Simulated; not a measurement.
# KAs6: what a guessed cell relaxes into, part 2 of 3

Where does this trial cell of KAs6 go when cell and atoms are let free?

DFT PBE, scalar-relativistic, plane waves, PAW.

**3. A loose first relaxation**

File input.yaml:

```yaml
crystal:
  lattice:
    - [5.55494936, 0.0, 0.0]
    - [0.0, 5.55494936, 0.0]
    - [0.0, 0.0, 5.55494936]
  atoms:
    - { symbol: K, position: [0.5, 0.5, 0.5] }
    - { symbol: As, position: [0.0, 0.0, 0.2994] }
    - { symbol: As, position: [0.0, 0.0, 0.7006] }
    - { symbol: As, position: [0.2994, 0.0, 0.0] }
    - { symbol: As, position: [0.7006, 0.0, 0.0] }
    - { symbol: As, position: [0.0, 0.2994, 0.0] }
    - { symbol: As, position: [0.0, 0.7006, 0.0] }
basis:
  ecutwfc: 420
kpoints:
  mp_grid: { grid: [4, 4, 4] }
hamiltonian:
  xc: pbe
scf:
  occupations: { method: gaussian, width: 0.1 }
  lower_state_search: "off"
output:
  forces: true
  stress: true
  eigenvalues: true
relax:
  adjacent_minimum: "off"
  f_tol: 0.04
  max_steps: 70
  cell: { stress_tol: 0.4 }
```

The run is started by

```
dft run input.yaml --threads 1 --pin off --max-ram 2048MiB --backend cpu --events-out ev --progress --plain --runs-dir out
```

The log of the run:

```text
Warning: RAYON_NUM_THREADS=1 ignored (pool sized by the plan → 1); use --threads N
Engine: dft, aarch64-unknown-linux-gnu
Pseudopotentials: kind: paw
Pseudopotential: K, paw, valence charge 9, recommended cutoff 420 eV (normal), K.paw
Pseudopotential: As, paw, valence charge 15, recommended cutoff 420 eV (normal), As.paw
Functional definition: PBE
  parameter kappa = 0.804
  parameter beta = 0.06672455060314922
  exchange = pbe_x(kappa = kappa, mu = beta*pi^2/3)
  correlation = pbe_c(beta = beta)
Crystal: 7 atoms, lattice volume = 171.412 Å³
Basis set: ecut = 420 eV, 3407 PW (Γ), exchange–correlation on 80×80×80 points (8 copies of the dense FFT grid, shifted against one another)
Bands: 60, of which v1, the nominal top of the filled ones, is band 50 counted from 1 (49 counted from 0)
Symmetry: 48 space group operations
Space group: Pm-3m (ITA 221), of the structure as read, at distance tolerance 5.6e-5 Å
k-points: 10 of 64
Non-local potential: K, projectors of the file, l = 0: 3, l = 1: 2, l = 2: 2
Non-local potential: As, projectors of the file, l = 0: 2, l = 1: 2, l = 2: 3, l = 3: 1
PAW form: soft (Blöchl's): semilocal exchange-correlation on the pseudo side does not see the compensation charge
PAW one-centre angular grid: K, 110 points (default); XC on 64 Gauss nodes
PAW one-centre angular grid: As, 590 points (default); XC on 64 Gauss nodes
Initial density: superposition of atomic densities (neutral atoms: chi_scale 0, normalization atom), corrected by the library's trained network
Initial wavefunctions: pseudopotential atomic-orbital guess
Functional: x = pbe(κ = 0.804, μ = 0.2195149727645171), c = pbe(β = 0.06672455060314922)
SCF iter   1: F=—  HF=-30664.655441 eV  |F-HF|=—  |Δ(HF+E_count)|=         —  Δρ=5.61e-3  dr2=8.50e-2  ethr=1.77e-3  ⟨swp⟩=6.5  Hψ=2224  notcnv=0  defer=2
preconditioner: auto → LDOS  [metal: Δε(μ)=0.104 eV  Ē_g=11.549 eV  σ=0.100 eV  W_gap=0.49  n_scr=32 (ndim 8)  ℏωp=17.3 eV  f_vac=0.208  D(μ)=3.73/eV (n_scr^D=26)  β→1.0]
SCF iter   2: F=—  HF=-30664.636772 eV  |F-HF|=—  |Δ(HF+E_count)|=   1.87e-2  Δρ=2.42e-3  dr2=1.64e-2  ethr=8.58e-5  ⟨swp⟩=2.0  Hψ=911  notcnv=0  defer=36
SCF iter   3: F=—  HF=-30664.635652 eV  |F-HF|=—  |Δ(HF+E_count)|=   1.12e-3  Δρ=1.03e-3  dr2=3.95e-3  ethr=1.66e-5  ⟨swp⟩=3.0  Hψ=1242  notcnv=0  defer=36
SCF iter   4: F=—  HF=-30664.634896 eV  |F-HF|=—  |Δ(HF+E_count)|=   7.56e-4  Δρ=3.26e-4  dr2=4.55e-4  ethr=3.99e-6  ⟨swp⟩=2.0  Hψ=717  notcnv=0  defer=36
SCF iter   5: F=—  HF=-30664.634840 eV  |F-HF|=—  |Δ(HF+E_count)|=   5.62e-5  Δρ=9.06e-5  dr2=3.95e-5  ethr=4.60e-7  ⟨swp⟩=2.0  Hψ=722  notcnv=0  defer=36
SCF iter   6: F=—  HF=-30664.634908 eV  |F-HF|=—  |Δ(HF+E_count)|=   6.74e-5  Δρ=1.44e-5  dr2=7.81e-7  ethr=3.99e-8  ⟨swp⟩=2.0  Hψ=735  notcnv=0  defer=36
SCF iter   7: F=-30664.634907 eV  HF=-30664.634907 eV  |F-HF|=2.64e-8  |Δ(HF+E_count)|=   2.17e-7  Δρ=3.99e-6  dr2=3.16e-8  ethr=1.01e-10  ⟨swp⟩=10.6  Hψ=2821  notcnv=0
SCF 1 converged in 7 iterations: F = -30664.634907 eV  dr2 = 3.16e-8
relax step   1: F+E_penalty+E_count = -30664.63490738 eV  Δ(F+E_penalty+E_count) = +0.000e0 eV  max|allowed force component| = 4.767e0 eV/Å  Δτ_max = 0.0000 Å  P = +33.882 GPa  Ω = 171.412 Å³  (7 SCF iters, dr2 threshold 1.00e-7 eV, accepted)
Crystal: 7 atoms, lattice volume = 197.811 Å³
Basis set: ecut = 420 eV, 3887 PW (Γ), exchange–correlation on 80×80×80 points (8 copies of the dense FFT grid, shifted against one another)
Initial density: handed on by an earlier stage of this run
Initial wavefunctions: those handed on with the density
iter 1 solved again at ethr=6.30e-5 eV; its pass at ethr=3.10e-3 eV (dr2=6.23e-2 eV) is discarded
SCF iter   1: F=—  HF=-30669.194366 eV  |F-HF|=—  |Δ(HF+E_count)|=         —  Δρ=4.65e-3  dr2=6.25e-2  ethr=6.30e-5  ⟨swp⟩=1.6  Hψ=3313  notcnv=0
preconditioner: auto → LDOS  [metal: Δε(μ)=0.090 eV  Ē_g=10.814 eV  σ=0.100 eV  W_gap=0.46  n_scr=56 (ndim 8)  ℏωp=16.1 eV  f_vac=0.263  D(μ)=4.47/eV (n_scr^D=26)  β→1.0]
SCF iter   2: F=—  HF=-30669.196318 eV  |F-HF|=—  |Δ(HF+E_count)|=   1.95e-3  Δρ=2.66e-3  dr2=2.35e-2  ethr=6.30e-5  ⟨swp⟩=2.6  Hψ=1223  notcnv=0
SCF iter   3: F=—  HF=-30669.190135 eV  |F-HF|=—  |Δ(HF+E_count)|=   6.18e-3  Δρ=7.55e-4  dr2=2.23e-3  ethr=2.37e-5  ⟨swp⟩=2.0  Hψ=1186  notcnv=0
SCF iter   4: F=—  HF=-30669.189958 eV  |F-HF|=—  |Δ(HF+E_count)|=   1.78e-4  Δρ=2.06e-4  dr2=1.50e-4  ethr=2.25e-6  ⟨swp⟩=3.0  Hψ=1119  notcnv=0
SCF iter   5: F=—  HF=-30669.190034 eV  |F-HF|=—  |Δ(HF+E_count)|=   7.59e-5  Δρ=5.66e-5  dr2=1.22e-5  ethr=1.52e-7  ⟨swp⟩=2.0  Hψ=793  notcnv=0
SCF iter   6: F=—  HF=-30669.190036 eV  |F-HF|=—  |Δ(HF+E_count)|=   2.12e-6  Δρ=1.63e-5  dr2=8.42e-7  ethr=1.23e-8  ⟨swp⟩=2.0  Hψ=1095  notcnv=0
SCF iter   7: F=-30669.190035 eV  HF=-30669.190036 eV  |F-HF|=8.85e-8  |Δ(HF+E_count)|=   1.51e-7  Δρ=4.84e-6  dr2=1.15e-7  ethr=7.07e-10  ⟨swp⟩=7.5  Hψ=3081  notcnv=0
SCF 2 converged in 7 iterations: F = -30669.190035 eV  dr2 = 1.15e-7
relax step   2: F+E_penalty+E_count = -30669.19003548 eV  Δ(F+E_penalty+E_count) = -4.555e0 eV  max|allowed force component| = 1.330e0 eV/Å  Δτ_max = 0.0351 Å  P = +16.050 GPa  Ω = 197.811 Å³  energy of the carried Pulay correction = -3.268e-3 eV  (7 SCF iters, dr2 threshold 7.00e-7 eV, accepted)
Crystal: 7 atoms, lattice volume = 226.693 Å³
Basis set: ecut = 420 eV, 4385 PW (Γ), exchange–correlation on 80×80×80 points (8 copies of the dense FFT grid, shifted against one another)
iter 1 solved again at ethr=2.30e-5 eV; its pass at ethr=3.10e-3 eV (dr2=2.28e-2 eV) is discarded
SCF iter   1: F=—  HF=-30671.167315 eV  |F-HF|=—  |Δ(HF+E_count)|=         —  Δρ=2.55e-3  dr2=2.27e-2  ethr=2.30e-5  ⟨swp⟩=1.6  Hψ=3264  notcnv=0
preconditioner: auto → LDOS  [insulator: Δε(μ)=0.188 eV  Ē_g=10.278 eV  σ=0.100 eV  W_gap=0.57  n_scr=56 (ndim 8)  ℏωp=15.0 eV  f_vac=0.299  D(μ)=4.45/eV (n_scr^D=26)  ε∞_Penn≈3.1  β→1.0]
SCF iter   2: F=—  HF=-30671.164884 eV  |F-HF|=—  |Δ(HF+E_count)|=   2.43e-3  Δρ=1.16e-3  dr2=2.33e-3  ethr=2.29e-5  ⟨swp⟩=2.6  Hψ=1200  notcnv=0
SCF iter   3: F=—  HF=-30671.163959 eV  |F-HF|=—  |Δ(HF+E_count)|=   9.25e-4  Δρ=3.96e-4  dr2=4.85e-4  ethr=2.35e-6  ⟨swp⟩=2.0  Hψ=1093  notcnv=0
SCF iter   4: F=—  HF=-30671.163558 eV  |F-HF|=—  |Δ(HF+E_count)|=   4.01e-4  Δρ=2.00e-4  dr2=1.25e-4  ethr=4.90e-7  ⟨swp⟩=2.0  Hψ=1093  notcnv=0
SCF iter   5: F=—  HF=-30671.163445 eV  |F-HF|=—  |Δ(HF+E_count)|=   1.13e-4  Δρ=4.80e-5  dr2=1.35e-5  ethr=1.27e-7  ⟨swp⟩=3.0  Hψ=1113  notcnv=0
SCF iter   6: F=—  HF=-30671.163438 eV  |F-HF|=—  |Δ(HF+E_count)|=   6.42e-6  Δρ=1.12e-5  dr2=9.75e-7  ethr=1.36e-8  ⟨swp⟩=2.0  Hψ=1094  notcnv=0
SCF iter   7: F=-30671.163438 eV  HF=-30671.163438 eV  |F-HF|=1.27e-8  |Δ(HF+E_count)|=   1.76e-7  Δρ=2.56e-6  dr2=4.43e-8  ethr=7.07e-10  ⟨swp⟩=7.8  Hψ=2673  notcnv=0
SCF 3 converged in 7 iterations: F = -30671.163438 eV  dr2 = 4.43e-8
relax step   3: F+E_penalty+E_count = -30671.16343807 eV  Δ(F+E_penalty+E_count) = -1.973e0 eV  max|allowed force component| = 3.113e-1 eV/Å  Δτ_max = 0.0116 Å  P = +6.126 GPa  Ω = 226.693 Å³  energy of the carried Pulay correction = -6.351e-3 eV  (7 SCF iters, dr2 threshold 7.00e-7 eV, accepted)
[... 12 lines left out ...]
relax step   4: F+E_penalty+E_count = -30671.66335594 eV  Δ(F+E_penalty+E_count) = -4.999e-1 eV  max|allowed force component| = 2.833e-2 eV/Å  Δτ_max = 0.0041 Å  P = +1.287 GPa  Ω = 249.045 Å³  energy of the carried Pulay correction = -8.453e-3 eV  (6 SCF iters, dr2 threshold 7.00e-7 eV, accepted)
[... 9 lines left out ...]
relax step   5: F+E_penalty+E_count = -30671.69165319 eV  Δ(F+E_penalty+E_count) = -2.830e-2 eV  max|allowed force component| = 1.525e-2 eV/Å  Δτ_max = 0.0006 Å  P = +0.112 GPa  Ω = 255.731 Å³  energy of the carried Pulay correction = -9.040e-3 eV  (5 SCF iters, dr2 threshold 7.00e-7 eV, accepted)
[... 11 lines left out ...]
relax step   6: F+E_penalty+E_count = -30671.81192148 eV  Δ(F+E_penalty+E_count) = -1.203e-1 eV  max|allowed force component| = 3.081e-2 eV/Å  Δτ_max = 0.0000 Å  P = +0.966 GPa  Ω = 255.731 Å³  stress off target by 9.66e-1 GPa  SCF on the basis re-selected at this cell (its energy is not comparable with the rows above)  (6 SCF iters)
[... 11 lines left out ...]
relax step   7: F+E_penalty+E_count = -30671.83265436 eV  Δ(F+E_penalty+E_count) = -2.073e-2 eV  max|allowed force component| = 5.387e-2 eV/Å  Δτ_max = 0.0003 Å  P = +0.238 GPa  Ω = 261.416 Å³  energy of the carried Pulay correction = -4.488e-4 eV  (5 SCF iters, dr2 threshold 7.00e-7 eV, accepted)
[... 9 lines left out ...]
relax step   8: F+E_penalty+E_count = -30671.83503905 eV  Δ(F+E_penalty+E_count) = -2.385e-3 eV  max|allowed force component| = 2.866e-2 eV/Å  Δτ_max = 0.0035 Å  P = +0.003 GPa  Ω = 263.548 Å³  energy of the carried Pulay correction = -6.426e-4 eV  (5 SCF iters, dr2 threshold 1.81e-7 eV, accepted)
iter 1 solved again at ethr=4.37e-8 eV; its pass at ethr=3.10e-3 eV (dr2=4.33e-5 eV) is discarded
SCF iter   1: F=—  HF=-30671.835506 eV  |F-HF|=—  |Δ(HF+E_count)|=         —  Δρ=2.14e-5  dr2=1.68e-7  ethr=4.37e-8  ⟨swp⟩=3.0  Hψ=3565  notcnv=0
preconditioner: auto → LDOS  [insulator: Δε(μ)=0.150 eV  Ē_g=9.766 eV  σ=0.100 eV  W_gap=0.61  n_scr=56 (ndim 8)  ℏωp=13.9 eV  f_vac=0.329  D(μ)=5.46/eV (n_scr^D=26)  ε∞_Penn≈3.0  β→1.0]
SCF iter   2: F=—  HF=-30671.835620 eV  |F-HF|=—  |Δ(HF+E_count)|=   1.14e-4  Δρ=5.51e-6  dr2=5.06e-8  ethr=1.70e-10  ⟨swp⟩=2.0  Hψ=1096  notcnv=0
SCF iter   3: F=—  HF=-30671.835619 eV  |F-HF|=—  |Δ(HF+E_count)|=   5.32e-7  Δρ=1.90e-6  dr2=1.11e-8  ethr=5.11e-11  ⟨swp⟩=2.0  Hψ=1096  notcnv=0
SCF iter   4: F=-30671.835619 eV  HF=-30671.835619 eV  |F-HF|=3.30e-9  |Δ(HF+E_count)|=   2.36e-7  Δρ=5.50e-7  dr2=2.17e-9  ethr=4.53e-12  ⟨swp⟩=6.3  Hψ=2395  notcnv=0
SCF 9 converged in 4 iterations: F = -30671.835619 eV  dr2 = 2.17e-9
relax step   9: F+E_penalty+E_count = -30671.83561927 eV  Δ(F+E_penalty+E_count) = -5.802e-4 eV  max|allowed force component| = 2.871e-2 eV/Å  Δτ_max = 0.0000 Å  P = +0.000 GPa  Ω = 263.548 Å³  stress off target by 3.13e-4 GPa  SCF on the basis re-selected at this cell (its energy is not comparable with the rows above)  (4 SCF iters)
basis re-selected at this cell: Δ(F+E_penalty+E_count) = -5.802e-4 eV, ΔP = -0.003 GPa vs the last step (what re-selecting the basis moved, of the pressure what is left beyond the Pulay correction that the steps carried, after the strain that the cell walked since its last selection, with what the two solves' SCF thresholds leave and, on support functions, any second-order correction that the steps lacked; it is no measure of the basis error at this ecutwfc). This SCF's stress stands 3.13e-4 GPa from its target on what of the cell is left free (relax.cell.stress_tol is 4.00e-1 GPa) and its largest allowed force component is 2.87e-2 eV/Å (relax.f_tol is 4.00e-2 eV/Å): within both
SCF converged after 4 iterations
Free energy (F): -30671.835619 eV
Harris-Foulkes:  -30671.835619 eV  (|F-HF|=3.30e-9)
Internal energy: -30671.808343 eV  (E = F + TS)
E sigma→0 (E₀):  -30671.821981 eV
Entropy (-TS):   -0.027276 eV (-3.897 meV/atom)
Fermi energy:    4.342223 eV
--- Per-component energies (eV) ---
  E_band       = -2036.921855
  E_kinetic    = 863.092497
  E_local      = -17439.189607  (includes V_loc(G=0)·N_el)
  E_nonlocal   = -4013.512867
  E_hartree    = 8907.336919
  E_xc         = -606.779946
  E_vxc        = -634.700514  (∫ρ·V_xc dr)
  E_paw        = -11787.002584  (= ΣΔE_a)
  E_vpaw       = 1372.708565  (= ΣTr[D̂ρ^β])
  E_aug_tail   = 0.000038  (compensation charges beyond the density's cutoff)
  E_ewald      = -6595.752794
  E_smearing   = -0.027276  (= −TS)
  E_closure    = -0.000000  (closes the sum)
  Σ components = -30671.835619   (vs F -30671.835619, Δ=0.00e0)
--- Forces (eV/Å), atoms counted from 1 ---
  atom   1  K      0.00000000     0.00000000    -0.00000000
  atom   2  As     0.00000000     0.00000000    -0.02870544
  atom   3  As    -0.00000000    -0.00000000     0.02870544
  atom   4  As    -0.02870544     0.00000000    -0.00000000
  atom   5  As     0.02870544    -0.00000000     0.00000000
  atom   6  As     0.00000000    -0.02870544     0.00000000
  atom   7  As    -0.00000000     0.02870544    -0.00000000
  max |Σ_I F_I| component: 6.94e-18 eV/Å
--- Stress (GPa, compression-positive) ---
        0.000313      -0.000000      -0.000000
       -0.000000       0.000313       0.000000
       -0.000000       0.000000       0.000313
  P = ⅓ Tr σ = 0.0003 GPa (0.003 kbar)
--- Band table (eV; the first three rows and the last of 10) ---
  k-point 0: bands = ["-31.4626", "-31.4300", "-31.4300", "-31.3829", "-31.3829", "-31.3829", "-31.3718", "-31.3718", "-31.3718", "-31.3642", "-31.3642", "-31.3642", "-31.3252", "-31.3252", "-31.3252", "-31.3101", "-31.3101", "-31.3101", "-31.3055", "-31.3055", "-31.3041", "-31.2957", "-31.2957", "-31.2957", "-31.2880", "-31.2880", "-31.2880", "-31.2867", "-31.2867", "-31.2765", "-27.5589", "-11.0050", "-11.0050", "-11.0050", "-9.3215", "-6.3055", "-6.3055", "-5.2924", "-5.2924", "-5.2924", "-1.9186", "1.9634", "1.9634", "1.9634", "2.8780", "2.8780", "2.8780", "3.2759", "3.2759", "3.2759", "4.9780", "4.9780", "5.7744", "7.4004", "7.4004", "7.4004", "8.0446", "8.0446", "8.8432", "8.8432"]
  k-point 1: bands = ["-31.4591", "-31.4350", "-31.4300", "-31.3855", "-31.3855", "-31.3808", "-31.3770", "-31.3770", "-31.3719", "-31.3641", "-31.3525", "-31.3525", "-31.3258", "-31.3250", "-31.3250", "-31.3149", "-31.3149", "-31.3101", "-31.3055", "-31.3050", "-31.3044", "-31.2958", "-31.2958", "-31.2940", "-31.2898", "-31.2876", "-31.2871", "-31.2871", "-31.2867", "-31.2757", "-27.5589", "-11.0057", "-11.0050", "-11.0050", "-9.2183", "-6.9085", "-6.3041", "-5.2823", "-5.2823", "-4.7736", "-1.3973", "1.4335", "1.4335", "1.9383", "1.9712", "3.0236", "3.0236", "3.1889", "4.0800", "4.0800", "4.2374", "4.9827", "6.3758", "7.2569", "7.2569", "7.7545", "8.3612", "8.3612", "8.5160", "8.6447"]
  k-point 2: bands = ["-31.4536", "-31.4419", "-31.4300", "-31.3883", "-31.3883", "-31.3788", "-31.3782", "-31.3782", "-31.3720", "-31.3641", "-31.3427", "-31.3427", "-31.3264", "-31.3233", "-31.3233", "-31.3231", "-31.3231", "-31.3101", "-31.3056", "-31.3055", "-31.3030", "-31.2958", "-31.2958", "-31.2919", "-31.2917", "-31.2891", "-31.2867", "-31.2865", "-31.2865", "-31.2751", "-27.5589", "-11.0063", "-11.0049", "-11.0049", "-9.0892", "-7.3317", "-6.3027", "-5.2721", "-5.2721", "-4.4849", "0.0611", "0.1222", "1.1318", "1.1318", "1.9791", "3.0373", "3.0373", "3.1082", "3.8111", "4.9870", "5.0789", "5.0789", "6.7125", "6.7125", "7.2432", "7.6384", "8.0010", "8.0010", "8.7502", "8.8456"]
  k-point 9: bands = ["-31.4412", "-31.4412", "-31.4412", "-31.4009", "-31.4009", "-31.4009", "-31.3502", "-31.3475", "-31.3475", "-31.3475", "-31.3424", "-31.3424", "-31.3424", "-31.3381", "-31.3381", "-31.3381", "-31.3174", "-31.3174", "-31.3080", "-31.3016", "-31.3016", "-31.2921", "-31.2921", "-31.2921", "-31.2906", "-31.2906", "-31.2883", "-31.2883", "-31.2883", "-31.2727", "-27.5589", "-11.0056", "-11.0056", "-11.0056", "-8.3656", "-7.3145", "-7.3145", "-7.3145", "-2.7815", "-2.7815", "0.3462", "0.3462", "0.3462", "0.5345", "0.5345", "0.5345", "3.7498", "5.1189", "5.1189", "5.1189", "5.5930", "5.5930", "5.5930", "6.3563", "6.3563", "6.3563", "6.4064", "8.6911", "8.6911", "8.6911"]
--- Relaxed structure (7 steps of the walk, 7 accepted, 2 SCFs on fresh bases) ---
  F+E_penalty+E_count = -30671.83561927 eV   max|allowed force component| = 2.871e-2 eV/Å   (the final SCF, on the basis selected at the relaxed cell)
  cell:  # Å, volume = 263.5476 Å³
    - [6.411401844554222, -1.4203733339855861e-33, -5.7777898331617076e-34]
    - [3.1938338244421666e-33, 6.411401844554222, 6.098778157226247e-34]
    - [3.017290246206669e-33, 6.098778157226247e-34, 6.411401844554222]
  atoms:
    - { symbol: K, position: [0.5, 0.5, 0.5] }
    - { symbol: As, position: [-3.067077952711795e-20, -4.753970826703281e-19, 0.30797978114252683] }
    - { symbol: As, position: [-3.067077952711797e-20, -4.753970826703282e-19, 0.6920202188574731] }
    - { symbol: As, position: [0.30797978114252683, -4.753970826703286e-19, -5.576505368566901e-21] }
    - { symbol: As, position: [0.6920202188574731, -4.753970826703284e-19, -5.576505368566918e-21] }
    - { symbol: As, position: [-3.067077952711796e-20, 0.30797978114252683, -5.5765053685669e-21] }
    - { symbol: As, position: [-3.067077952711813e-20, 0.6920202188574731, -5.576505368566899e-21] }
```

Wall time 60 s (1 thread of Arm Neoverse V2, shared host); peak memory 0.51 GiB.

Relaxation path:

| step | E - E(step 1) (eV/cell) | largest force component (eV/Å) | pressure (GPa) | volume (Å³) |
| --- | --- | --- | --- | --- |
| 1 | 0.0000 | 4.7665 | 33.88 | 171.41 |
| 2 | -4.5551 | 1.3299 | 16.05 | 197.81 |
| 3 | -6.5285 | 0.3113 | 6.13 | 226.69 |
| 4 | -7.0284 | 0.0283 | 1.29 | 249.04 |
| 5 | -7.0567 | 0.0153 | 0.11 | 255.73 |
| 6 | -7.1770 | 0.0308 | 0.97 | 255.73 |
| 7 | -7.1977 | 0.0539 | 0.24 | 261.42 |
| 8 | -7.2001 | 0.0287 | 0.00 | 263.55 |
| 9 | -7.2007 | 0.0287 | 0.00 | 263.55 |

Step 1 is the start. Steps 6, 9 each repeat the geometry before them on a plane-wave basis chosen anew, so the energy can jump there without any move.

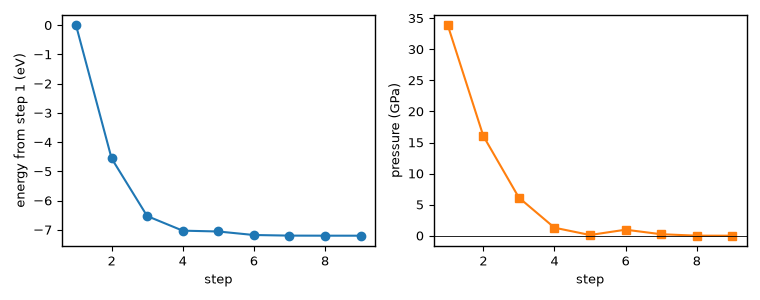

Energy and pressure along the relaxation.

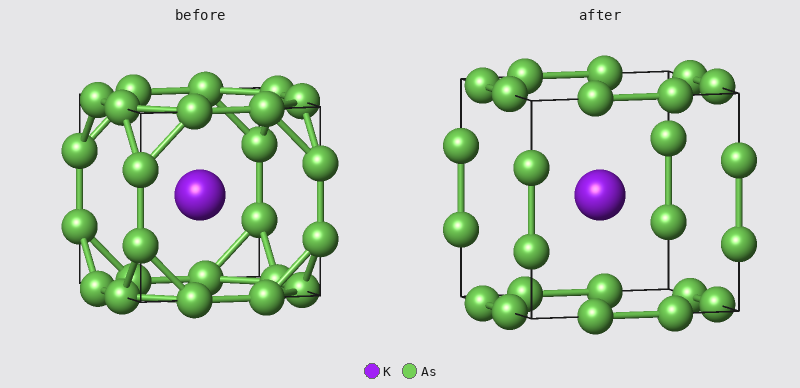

Before and after, at one scale.

|  | before | after | change |
| --- | --- | --- | --- |
| a (Å) | 5.555 | 6.411 | +15.4 % |
| b (Å) | 5.555 | 6.411 | +15.4 % |
| c (Å) | 5.555 | 6.411 | +15.4 % |
| volume (Å³/atom) | 24.49 | 37.65 | +53.8 % |
| shortest distance (Å) | 2.229 | 2.462 | +10.5 % |
| space group (0.01 Å) | Pm-3m | Pm-3m | same |

Forces and stress were held to the start's 48 operations: a distortion of lower symmetry was not tested.

(Part 2 of 3 ends here.)
